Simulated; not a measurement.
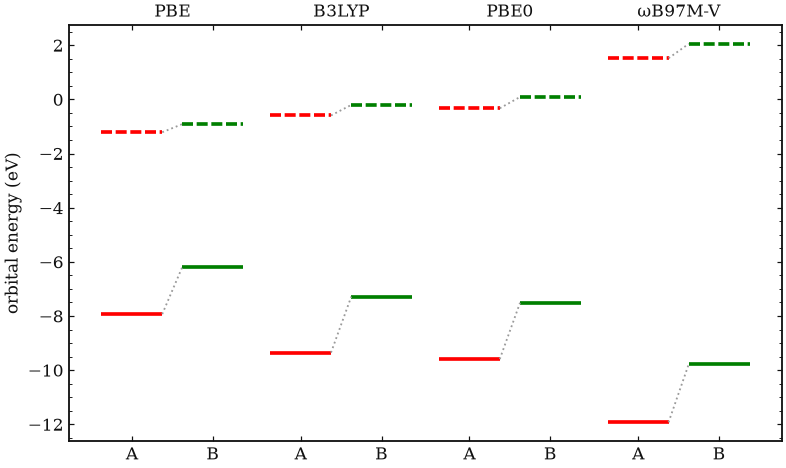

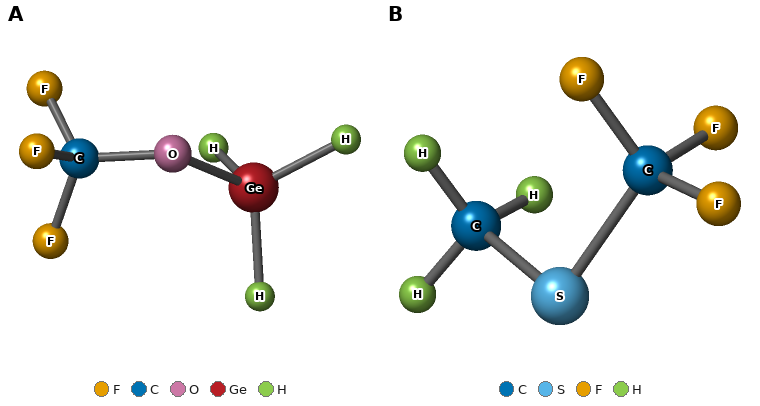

One change: A, CH₃F₃GeO (SMILES FC(F)(F)[O][GeH3]), becomes B, C₂H₃F₃S (SMILES CSC(F)(F)F). GeH₃O (bound through O) on C is replaced by CH₃S (bound through S). HOMO (solid) and LUMO (dashed) computed in def2-TZVPP at PBE0-D4/def2-TZVP geometries, both minima by their frequencies, gas phase. Empty levels above zero depend strongly on the basis.

**What does the change do to HOMO and LUMO?**

PBE: the HOMO rises by 1.76 eV, the LUMO rises by 0.30 eV, and the separation goes from 6.72 to 5.26 eV. B3LYP: the HOMO rises by 2.07 eV, the LUMO rises by 0.39 eV, and the separation goes from 8.76 to 7.08 eV. PBE0: the HOMO rises by 2.08 eV, the LUMO rises by 0.42 eV, and the separation goes from 9.26 to 7.60 eV. ωB97M-V: the HOMO rises by 2.16 eV, the LUMO rises by 0.53 eV, and the separation goes from 13.45 to 11.83 eV.

**Do the functionals agree on the effect?**

They agree on the direction for both levels; the HOMO shift lies between 1.76 and 2.16 eV and the LUMO shift between 0.30 and 0.53 eV, while the separations themselves differ by up to 6.7 eV between functionals.
